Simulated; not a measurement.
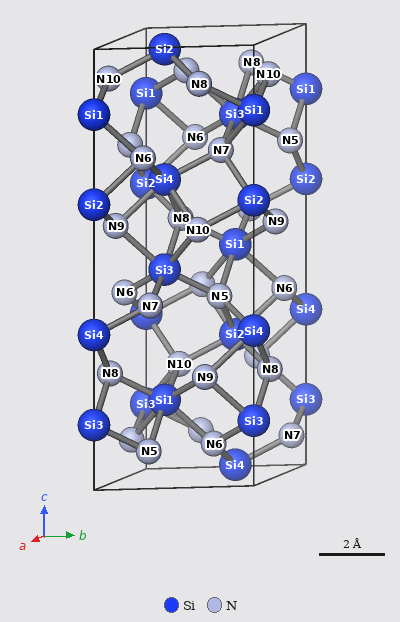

Fig. 1: The structure (ball-and-stick view of the cell 3 times as large as that of the calculation, set on its symmetry axes, seen slightly off an axis; atoms are numbered from 1 in the order of the input). Near neighbours in the crystal (not all of them lie inside the picture): Si has 6 N at 1.98 to 2.11 Å; N has 4 Si at 1.98 to 2.11 Å.

Run report: Si₂N₃, single-point calculation

System: Si₂N₃ (R-3c, 10 atoms in the cell).
Method: DFT PBE, scalar-relativistic, plane waves, PAW, spin-polarised.

The structure was made by swapping elements on the sites of another compound; it need not be a known phase. It belongs to a series of runs on one base structure; here: corundum type (R-3c, No. 167). Figures and captions count atoms from 1; the log counts them from 0 in places.

**What the program printed**
```
Engine: dft, x86_64-unknown-linux-gnu
Pseudopotentials: kind: paw
Pseudopotential: Si, paw, valence charge 4, recommended cutoff 420 eV (normal), Si.paw
Pseudopotential: N, paw, valence charge 5, recommended cutoff 420 eV (normal), N.paw
Functional definition: PBE
  parameter kappa = 0.804
  parameter beta = 0.06672455060314922
  exchange = pbe_x(kappa = kappa, mu = beta*pi^2/3)
  correlation = pbe_c(beta = beta)
Crystal: 10 atoms, lattice volume = 103.710 Å³
Basis set: ecut = 420 eV, 2067 PW (Γ), exchange–correlation on 80×80×80 points (8 copies of the dense FFT grid, shifted against one another)
Bands: 36, of which v1, the nominal top of the filled ones, is band 23 counted from 1 (22 counted from 0)
Symmetry: 12 space group operations
Space group: R-3c (ITA 167), of the structure as read, at distance tolerance 4.7e-5 Å
Magnetic group: BNS 167.103 (UNI 1333), of the structure as read, at distance tolerance 4.7e-5 Å
k-points: 32 of 216
Non-local potential: Si, projectors of the file, l = 0: 2, l = 1: 2, l = 2: 2
Non-local potential: N, projectors of the file, l = 0: 2, l = 1: 2, l = 2: 1
PAW form: soft (Blöchl's): semilocal exchange-correlation on the pseudo side does not see the compensation charge
PAW one-centre angular grid: Si, 110 points (default); XC on 64 Gauss nodes
PAW one-centre angular grid: N, 110 points (default); XC on 64 Gauss nodes
Initial density: superposition of atomic densities (chi_scale 0.1, normalization cell, long waves kept (reshape's long-wave potential 0.00 eV rms))
Starting moments: Σ|m| = 6 μB on 6 of 10 sites
Initial wavefunctions: pseudopotential atomic-orbital guess
Functional: x = pbe(κ = 0.804, μ = 0.2195149727645171), c = pbe(β = 0.06672455060314922)
SCF iter   1: F=—  HF=-4849.922061 eV  |F-HF|=—  |Δ(HF+E_count)|=         —  Δρ=7.37e-2 (↑3.43e-2 ↓7.37e-2)  dr2=1.02e1  dr2_m=1.06e0  M=2.000 μB ∫|m|=2.609 μB  β_m=0.30  ethr=3.10e-3  ⟨swp⟩=6.8  Hψ=11074  notcnv=0  defer=6
preconditioner: auto → Kerker (q_TF=auto, 2.383 Å⁻¹)  [metal: Δε(μ)=0.041 eV  Ē_g=13.495 eV  σ=0.100 eV  W_gap=0.23  n_scr=20 (ndim 8)  ℏωp=24.7 eV  f_vac=0.000  D(μ)=4.35/eV (n_scr^D=34)]
spin=Collinear: Kerker preconditioning applied to the charge; magnetization (m = ρ↑ − ρ↓) channel mixes plain (no charge-response kernel on spin).
SCF iter   2: F=—  HF=-4848.415866 eV  |F-HF|=—  |Δ(HF+E_count)|=    1.51e0  Δρ=4.55e-2 (↑2.46e-2 ↓4.55e-2)  dr2=3.28e0  dr2_m=5.56e-1  M=2.000 μB ∫|m|=2.474 μB  β_m=0.30  ethr=3.10e-3  ⟨swp⟩=2.4  Hψ=4348  notcnv=0  defer=488
SCF iter   3: F=—  HF=-4847.917806 eV  |F-HF|=—  |Δ(HF+E_count)|=   4.98e-1  Δρ=2.48e-2 (↑2.48e-2 ↓1.98e-2)  dr2=3.39e-1  dr2_m=3.12e-1  M=1.999 μB ∫|m|=2.376 μB  β_m=0.30  ethr=3.10e-3  ⟨swp⟩=2.3  Hψ=3566  notcnv=0  defer=488
SCF iter   4: F=—  HF=-4848.009931 eV  |F-HF|=—  |Δ(HF+E_count)|=   9.21e-2  Δρ=1.33e-2 (↑1.31e-2 ↓1.33e-2)  dr2=1.23e-2  dr2_m=1.62e-1  M=1.980 μB ∫|m|=2.292 μB  β_m=0.30  ethr=7.37e-4  ⟨swp⟩=2.5  Hψ=3762  notcnv=0  defer=491
SCF iter   5: F=—  HF=-4848.061410 eV  |F-HF|=—  |Δ(HF+E_count)|=   5.15e-2  Δρ=1.03e-2 (↑1.01e-2 ↓1.03e-2)  dr2=6.35e-3  dr2_m=9.70e-2  M=1.928 μB ∫|m|=2.201 μB  β_m=0.30  ethr=2.68e-5  ⟨swp⟩=2.5  Hψ=3438  notcnv=0  defer=491
SCF iter   6: F=—  HF=-4848.092961 eV  |F-HF|=—  |Δ(HF+E_count)|=   3.16e-2  Δρ=8.20e-3 (↑8.01e-3 ↓8.20e-3)  dr2=3.66e-4  dr2_m=6.24e-2  M=1.863 μB ∫|m|=2.104 μB  β_m=0.30  ethr=1.38e-5  ⟨swp⟩=2.0  Hψ=3201  notcnv=0  defer=491
SCF iter   7: F=—  HF=-4848.110983 eV  |F-HF|=—  |Δ(HF+E_count)|=   1.80e-2  Δρ=6.68e-3 (↑6.68e-3 ↓6.65e-3)  dr2=2.08e-4  dr2_m=4.21e-2  M=1.800 μB ∫|m|=2.016 μB  β_m=0.30  ethr=7.96e-7  ⟨swp⟩=2.0  Hψ=3292  notcnv=0  defer=491
Mixer restart at iter 7: flushing history
spin-set hold released at iteration 7 (site moments contracting): the magnetisation degrees of freedom join the quasi-Newton model from the next iteration; the mixer history was flushed
SCF iter   8: F=—  HF=-4848.122956 eV  |F-HF|=—  |Δ(HF+E_count)|=   1.20e-2  Δρ=5.59e-3 (↑5.59e-3 ↓5.52e-3)  dr2=1.59e-4  dr2_m=2.93e-2  M=1.742 μB ∫|m|=1.937 μB  β_m=0.44  ethr=4.53e-7  ⟨swp⟩=2.4  Hψ=3667  notcnv=0  defer=491
SCF iter   9: F=—  HF=-4848.148077 eV  |F-HF|=—  |Δ(HF+E_count)|=   2.51e-2  Δρ=2.50e-3 (↑2.50e-3 ↓2.47e-3)  dr2=5.43e-5  dr2_m=5.84e-3  M=1.508 μB ∫|m|=1.632 μB  β_m=0.82  ethr=3.47e-7  ⟨swp⟩=3.0  Hψ=4744  notcnv=0  defer=491
SCF iter  10: F=—  HF=-4848.158022 eV  |F-HF|=—  |Δ(HF+E_count)|=   9.95e-3  Δρ=6.98e-4 (↑6.98e-4 ↓6.91e-4)  dr2=3.45e-5  dr2_m=4.47e-4  M=1.167 μB ∫|m|=1.226 μB  β_m=0.91  ethr=1.18e-7  ⟨swp⟩=4.3  Hψ=5830  notcnv=0  defer=491
SCF iter  11: F=—  HF=-4848.159290 eV  |F-HF|=—  |Δ(HF+E_count)|=   1.27e-3  Δρ=2.71e-4 (↑2.26e-4 ↓2.71e-4)  dr2=1.97e-5  dr2_m=5.42e-5  M=0.994 μB ∫|m|=1.038 μB  β_m=0.96  ethr=7.50e-8  ⟨swp⟩=3.0  Hψ=4926  notcnv=0  defer=491
SCF iter  12: F=—  HF=-4848.159434 eV  |F-HF|=—  |Δ(HF+E_count)|=   1.44e-4  Δρ=1.41e-4 (↑1.41e-4 ↓1.07e-4)  dr2=1.76e-5  dr2_m=1.03e-5  M=0.942 μB ∫|m|=0.985 μB  β_m=0.95  ethr=4.28e-8  ⟨swp⟩=2.6  Hψ=3756  notcnv=0  defer=491
SCF iter  13: F=—  HF=-4848.159461 eV  |F-HF|=—  |Δ(HF+E_count)|=   2.68e-5  Δρ=3.67e-5 (↑2.30e-5 ↓3.67e-5)  dr2=3.96e-7  dr2_m=7.88e-7  M=0.910 μB ∫|m|=0.952 μB  β_m=0.97  ethr=3.82e-8  ⟨swp⟩=2.5  Hψ=3615  notcnv=0  defer=491
iter 14 did not close the SCF: its close was put off for a magnetic moment that had not settled (scf_convergence_deferred on its scf_iter line)
SCF iter  14: F=-4848.159464 eV  HF=-4848.159464 eV  |F-HF|=2.92e-8  |Δ(HF+E_count)|=   2.71e-6  Δρ=5.51e-6 (↑5.51e-6 ↓4.10e-6)  dr2=3.43e-8  dr2_m=1.50e-8  M=0.899 μB ∫|m|=0.940 μB  β_m=0.99  ethr=2.17e-10  ⟨swp⟩=13.6  Hψ=14528  notcnv=0
iter 15 did not close the SCF: its close was put off for a magnetic moment that had not settled (scf_convergence_deferred on its scf_iter line)
SCF iter  15: F=-4848.159464 eV  HF=-4848.159464 eV  |F-HF|=3.86e-9  |Δ(HF+E_count)|=   6.87e-8  Δρ=1.19e-6 (↑1.19e-6 ↓1.16e-6)  dr2=5.27e-9  dr2_m=6.74e-10  M=0.897 μB ∫|m|=0.938 μB  β_m=0.99  ethr=7.45e-11  ⟨swp⟩=2.0  Hψ=7326  notcnv=0
SCF iter  16: F=-4848.159464 eV  HF=-4848.159464 eV  |F-HF|=2.20e-10  |Δ(HF+E_count)|=   7.21e-9  Δρ=3.85e-7 (↑3.85e-7 ↓3.83e-7)  dr2=2.85e-10  dr2_m=1.06e-10  M=0.897 μB ∫|m|=0.938 μB  ethr=1.14e-11  ⟨swp⟩=1.6  Hψ=6456  notcnv=0
SCF 1 converged in 16 iterations: F = -4848.159464 eV  dr2 = 2.85e-10
  greatest PAW one-centre occupation: 0.796 electrons in one spin orbital (limit 2), on the N atom at site 9 (counted from 0), in its partial waves of l = 0
```

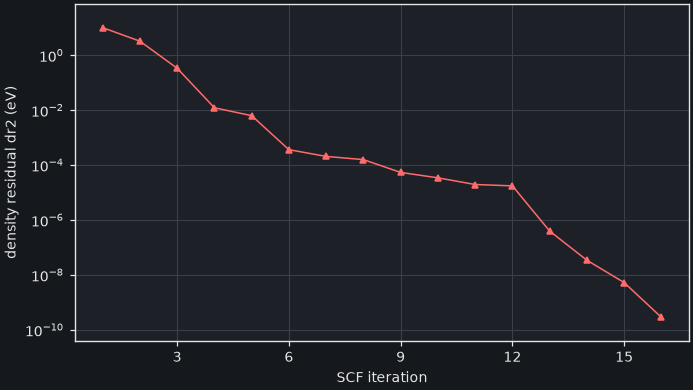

Fig. 2: Convergence of the self-consistent field: density residual dr2 against the SCF iteration. The residual falls at every step.

```
SCF converged after 16 iterations
Magnetization: 0.8966 μB (23.4483 up, 22.5517 down)
Absolute magnetization: 0.9383 μB (∫|ρ↑−ρ↓|, with the PAW one-centre terms)
Spin contamination: 0.0023 ħ² per cell (⟨S²⟩ above its minimum at these occupations)
Per-site moments (μB) at R_I (Å): [(-0.0012352965256700725, 0.8176454692350157), (-0.0012352965256700727, 0.8176454692350155), (-0.0012352965256701037, 0.8176454692350157), (-0.001235296525670107, 0.8176454692350159), (0.12191835274618916, 0.8176454692350157), (0.12191835274618909, 0.8176454692350159), (0.12191835274618909, 0.8176454692350158), (0.12191835274618916, 0.8176454692350156), (0.12191835274618895, 0.8176454692350155), (0.12191835274618902, 0.8176454692350157)]
Free energy (F): -4848.159464 eV
Harris-Foulkes:  -4848.159464 eV  (|F-HF|=2.20e-10)
Internal energy: -4848.125022 eV  (E = F + TS)
E sigma→0 (E₀):  -4848.142243 eV
Entropy (-TS):   -0.034442 eV (-3.444 meV/atom)
Fermi energy:    7.663179 eV
--- Per-component energies (eV) ---
  E_band       = 77.372866
  E_kinetic    = 927.860447
  E_local      = -1172.189149  (includes V_loc(G=0)·N_el)
  E_nonlocal   = 358.605437
  E_hartree    = 359.781995
  E_xc         = -574.757487
  E_vxc        = -637.791701  (∫ρ·V_xc dr)
  E_paw        = -2808.868628  (= ΣΔE_a)
  E_vpaw       = -118.676933  (= ΣTr[D̂ρ^β])
  E_aug_tail   = 0.000564  (compensation charges beyond the density's cutoff)
  E_ewald      = -1938.558202
  E_smearing   = -0.034442  (= −TS)
  E_closure    = 0.000000  (closes the sum)
  Σ components = -4848.159464   (vs F -4848.159464, Δ=0.00e0)
--- Forces (eV/Å), atoms counted from 1 ---
  atom   1  Si     0.00000000    -0.00000000     0.11482433
  atom   2  Si     0.00000000     0.00000000    -0.11482433
  atom   3  Si    -0.00000000     0.00000000    -0.11482433
  atom   4  Si    -0.00000000    -0.00000000     0.11482433
  atom   5  N     -0.08070051    -0.00000000    -0.00000000
  atom   6  N      0.04035025    -0.06988869    -0.00000000
  atom   7  N      0.04035025     0.06988869     0.00000000
  atom   8  N      0.08070051    -0.00000000     0.00000000
  atom   9  N     -0.04035025     0.06988869     0.00000000
  atom  10  N     -0.04035025    -0.06988869    -0.00000000
  max |Σ_I F_I| component: 8.10e-18 eV/Å
--- Stress (GPa, compression-positive) ---
      -40.522528       0.000000      -0.000000
       -0.000000     -40.522528      -0.000000
        0.000000      -0.000000     -36.726363
  P = ⅓ Tr σ = -39.2571 GPa (-392.571 kbar)
--- Band table (eV; the first three rows and the last of 64) ---
  k-point 0 ↑: bands = ["-9.1351", "-5.8821", "-5.4966", "-5.4966", "-4.8975", "-4.8975", "-1.1927", "-0.3523", "1.5324", "1.5324", "2.3310", "2.5803", "3.3046", "3.3046", "3.9537", "6.3354", "6.3354", "6.7809", "6.7809", "7.4840", "7.4840", "7.5704", "7.9918", "7.9918", "10.7648", "11.9481", "13.2552", "15.0603", "15.0603", "15.3547", "15.3547", "15.6175", "16.3521", "16.8809", "18.0765", "18.2647"]
  k-point 1 ↑: bands = ["-8.9688", "-6.0161", "-5.6709", "-5.5443", "-5.0567", "-4.9296", "-0.9525", "-0.1887", "0.8900", "1.9975", "2.2121", "3.2388", "3.2925", "4.0467", "4.5992", "5.4751", "6.1863", "6.5476", "6.8246", "6.8871", "7.2049", "7.3963", "7.9059", "7.9649", "11.5386", "11.9883", "13.6079", "14.8062", "14.8117", "14.8228", "15.7899", "15.9101", "16.4104", "16.8017", "17.8788", "17.9937"]
  k-point 2 ↑: bands = ["-8.4828", "-6.8016", "-5.5996", "-5.5879", "-5.3234", "-5.0761", "-0.5481", "0.2237", "0.4588", "2.1420", "2.9539", "3.7399", "3.8446", "4.7572", "5.0589", "5.2998", "5.5741", "5.8570", "6.3725", "6.3862", "7.0589", "7.1483", "7.7334", "7.8019", "12.0092", "12.5817", "12.9501", "14.0951", "15.1511", "15.1880", "15.9246", "15.9997", "16.2972", "16.7926", "17.3464", "17.4064"]
  k-point 31 ↓: bands = ["-7.7947", "-7.7947", "-5.0583", "-5.0583", "-5.0583", "-5.0583", "0.2315", "0.2315", "2.4973", "2.4973", "3.0773", "3.0773", "3.0773", "3.0773", "5.2425", "5.2425", "5.9142", "5.9142", "5.9142", "5.9142", "7.8470", "7.8470", "7.8470", "7.8470", "12.0265", "12.0265", "13.6026", "13.6026", "16.1139", "16.1139", "16.6601", "16.6601", "16.6601", "16.6601", "18.1659", "18.1659"]
--- Löwdin populations: 10 sites ---
  site symbol       q [e]    m [muB]
     0     Si      2.8019    -0.0170
     1     Si      2.8019    -0.0170
     2     Si      2.8019    -0.0170
     3     Si      2.8019    -0.0170
     4      N      5.7119     0.1594
     5      N      5.7119     0.1594
     6      N      5.7119     0.1594
     7      N      5.7119     0.1594
     8      N      5.7119     0.1594
     9      N      5.7119     0.1594
  spilling = 0.011318 (of n_electrons = 46.000000)
```

**File populations.tsv**
```
# site	symbol	l	j	q_up	q_dn
# orbitals = lowdin
# n_electrons = 46.000000
# spilling = 0.011318
0	Si	0_3S	-	0.472343	0.478703
0	Si	1_3P	-	0.920135	0.930768
1	Si	0_3S	-	0.472343	0.478703
1	Si	1_3P	-	0.920135	0.930768
2	Si	0_3S	-	0.472343	0.478703
2	Si	1_3P	-	0.920135	0.930768
3	Si	0_3S	-	0.472343	0.478703
3	Si	1_3P	-	0.920135	0.930768
4	N	0_2S	-	0.779165	0.776022
4	N	1_2P	-	2.156510	2.000229
5	N	0_2S	-	0.779165	0.776022
5	N	1_2P	-	2.156510	2.000229
6	N	0_2S	-	0.779165	0.776022
6	N	1_2P	-	2.156510	2.000229
7	N	0_2S	-	0.779165	0.776022
7	N	1_2P	-	2.156510	2.000229
8	N	0_2S	-	0.779165	0.776022
8	N	1_2P	-	2.156510	2.000229
9	N	0_2S	-	0.779165	0.776022
9	N	1_2P	-	2.156510	2.000229
```

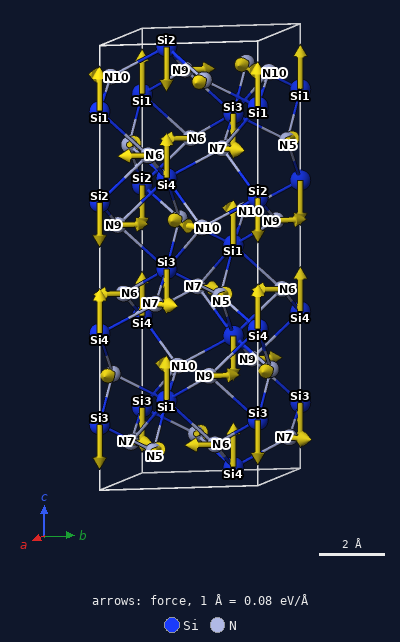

Fig. 3: Forces on the atoms as yellow arrows (ball-and-stick view of the cell 3 times as large as that of the calculation, set on its symmetry axes, seen slightly off an axis; atoms are numbered from 1 in the order of the input). The largest act on all 4 Si atoms (0.11 eV/Å); all 6 N atoms (0.08 eV/Å). The geometry is not a stationary point of this energy.

The run was set up as follows.

**The input**
```yaml
crystal:
  lattice:
    - [2.543163037, 1.468295864, 4.6289386357]
    - [-2.543163037, 1.468295864, 4.6289386357]
    - [0.0, -2.9365917281, 4.6289386357]
  atoms:
    - { symbol: Si, position: [0.85218, 0.85218, 0.85218] }
    - { symbol: Si, position: [0.64782, 0.64782, 0.64782] }
    - { symbol: Si, position: [0.14782, 0.14782, 0.14782] }
    - { symbol: Si, position: [0.35218, 0.35218, 0.35218] }
    - { symbol: "N", position: [0.05625, 0.44375, 0.75], spin: 1.0 }
    - { symbol: "N", position: [0.75, 0.05625, 0.44375], spin: 1.0 }
    - { symbol: "N", position: [0.44375, 0.75, 0.05625], spin: 1.0 }
    - { symbol: "N", position: [0.94375, 0.55625, 0.25], spin: 1.0 }
    - { symbol: "N", position: [0.25, 0.94375, 0.55625], spin: 1.0 }
    - { symbol: "N", position: [0.55625, 0.25, 0.94375], spin: 1.0 }
basis:
  ecutwfc: 420
kpoints:
  mp_grid: { grid: [6, 6, 6] }
hamiltonian:
  xc: pbe
scf:
  occupations: { method: gaussian, width: 0.1 }
  lower_state_search: "off"
output:
  forces: true
  stress: true
  eigenvalues: true
  populations: true
magnetization:
  spin_polarized: true
```

Run as:
```bash
dft run input.yaml --threads 1 --pin off --max-ram 2560MiB --backend cpu --events-out ev --progress --plain --runs-dir out
```

**Key numbers**

```csv
quantity,value
outcome,converged
space group (tolerance 0.01 Å),R-3c (167)
electrons treated,46
free energy,−4848.1595 eV
Fermi energy,7.663 eV
gap on the k-point mesh,none (metallic)
net moment of the cell,0.90 μB
integrated absolute moment,0.94 μB
pressure,−39.26 GPa
largest force (length of the vector),0.115 eV/Å
hardware,"1 thread of Intel Xeon @ 2.90GHz (Ice Lake), 192 GiB of memory available, shared host"
wall time,28 s
peak memory,0.53 GiB
```

**Notes**

The cell is under a tension of 39 GPa at this level, so it is not at its equilibrium volume.
